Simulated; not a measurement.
CH$_{5}$ClGe···H$_{2}$O

```yaml
atoms:
  - { symbol: Ge, position_ang: [-0.0942, -0.3758, -1.2182] }
  - { symbol: Cl, position_ang: [1.6648, 0.9843, -1.2436] }
  - { symbol: H, position_ang: [0.0868, -1.2644, -2.4812] }
  - { symbol: H, position_ang: [-1.3395, 0.5394, -1.3786] }
  - { symbol: C, position_ang: [-0.0778, -1.3804, 0.4648] }
  - { symbol: H, position_ang: [0.7184, 1.8652, 0.9159] }
  - { symbol: O, position_ang: [-0.0436, 1.8663, 1.5312] }
  - { symbol: H, position_ang: [-0.9361, -2.0825, 0.4861] }
  - { symbol: H, position_ang: [-0.1688, -0.6493, 1.2912] }
  - { symbol: H, position_ang: [0.8652, -1.9519, 0.5632] }
  - { symbol: H, position_ang: [-0.6749, 2.4492, 1.0692] }
```

Theory: RKS revPBE/def2-SVP.

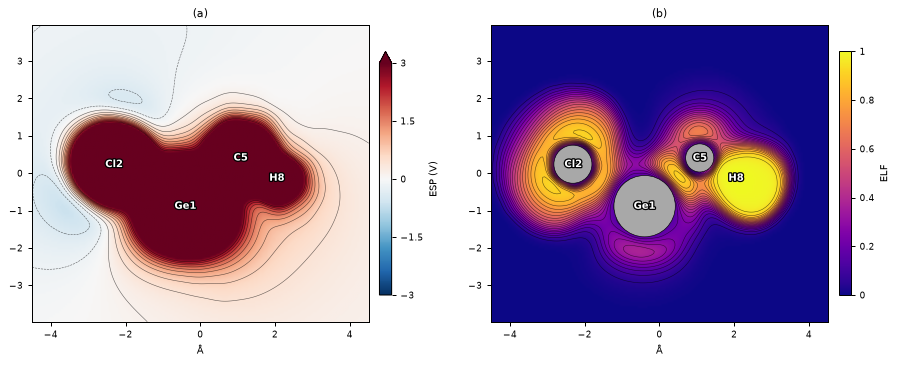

Figure 1. (a) electrostatic potential; (b) electron localisation function on the plane of atoms Ge1, C5 and H8. Grey discs cover the atomic cores in the ELF map.

Question: What do the fields say about this system?

Answer:
- The section cuts through Ge, Cl, C and H sites.
- C–Ge (1.96 Å): the ELF peaks at about 0.90 in the valence shell of C, 0.7 Å from its nucleus, and is about 0.70 at the midpoint.
- Ge–Cl (2.22 Å): the ELF peaks at about 0.85 in the valence shell of Cl, 0.8 Å from its nucleus, and is about 0.65 at the midpoint.
- C–H (1.11 Å): the ELF climbs to about 1 towards the hydrogen, as it does in any bond to H (an ordinary covalent bond to hydrogen).
- The ELF also peaks beside Cl2, away from the bonds: lone-pair regions.
- Outside the dense part of the complex the potential is most negative (−0.6 V) near Cl2.

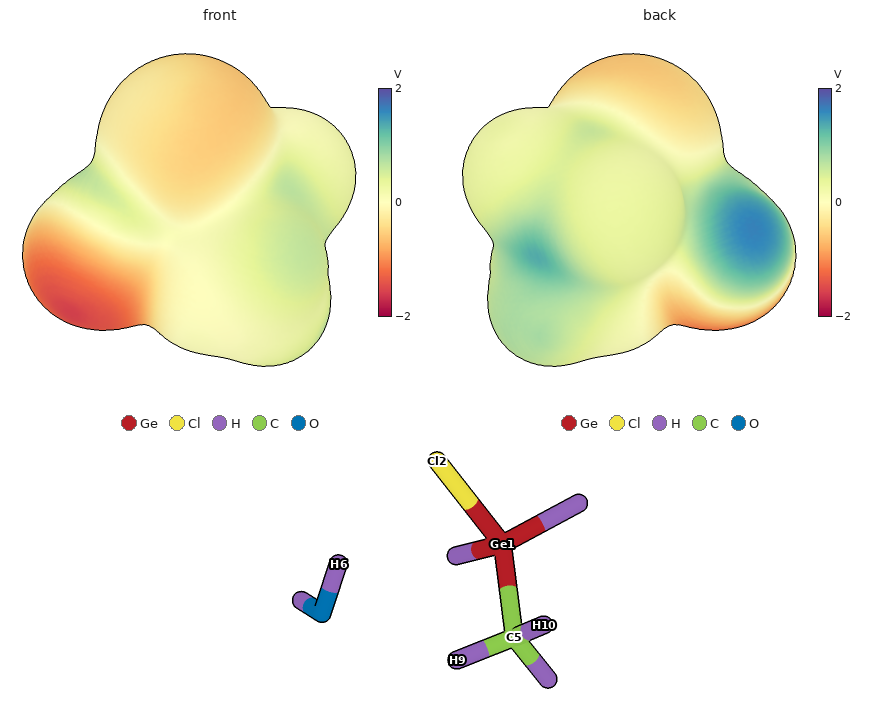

Figure 2. The electrostatic potential painted on the density surface at 0.001 e/bohr³, seen from the front and from behind; red is negative and blue positive. The bare structure is drawn below in the same view.

Question: Where is the surface potential most negative and most positive?

Answer: The most negative region (about −1.5 V) lies over O7, the most positive (about +1.6 V) over H11. O7 is a likely acceptor of a hydrogen bond.

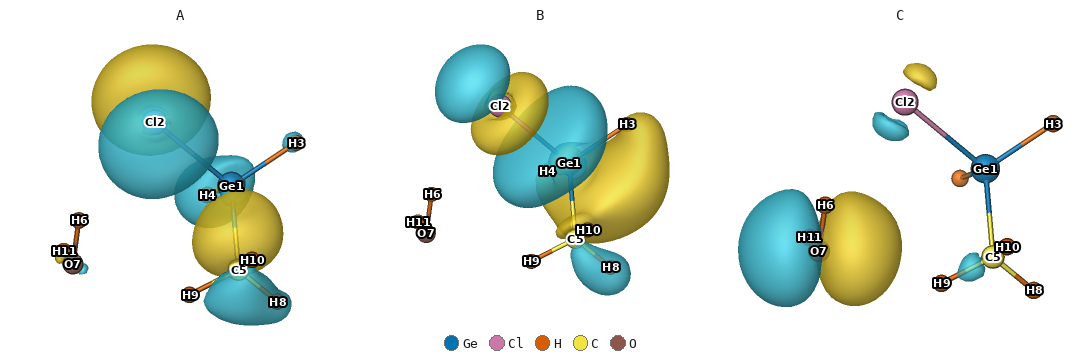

Figure 3. Three frontier orbitals at ±0.1 Å⁻³ᐟ² (yellow and cyan are the two phases), in no order.

Question: Which picture is the HOMO−1, the HOMO and the LUMO?

Answer: A is the HOMO−1 (−7.09 eV). Its weight (Hirshfeld) is mainly on Cl2 (about 70 %), C5 (about 10 %) and Ge1 (about 10 %); largely a lone pair of Cl2. C is the HOMO (−6.46 eV). By Hirshfeld shares it lies mainly on O7 (about 85 %); largely a lone pair of O7. B is the LUMO (−0.85 eV). Its weight (Hirshfeld) is mainly on Ge1 (about 50 %) and Cl2 (about 30 %).

Question: What is the HOMO–LUMO gap?

Answer: 5.61 eV between the orbital energies.

The revPBE/def2-SVP relaxation behind this (11 atoms in its input) needed 22 s on 2 threads of AMD EPYC 7R13 (Zen 3), with a peak memory of 0.18 GiB. Launch command: `dft run input.yaml --threads 2 --pin off --max-ram 3072MiB --backend cpu --events-out ev --progress --plain --runs-dir out`. The host was shared, so the time is rough. The program was a development build.
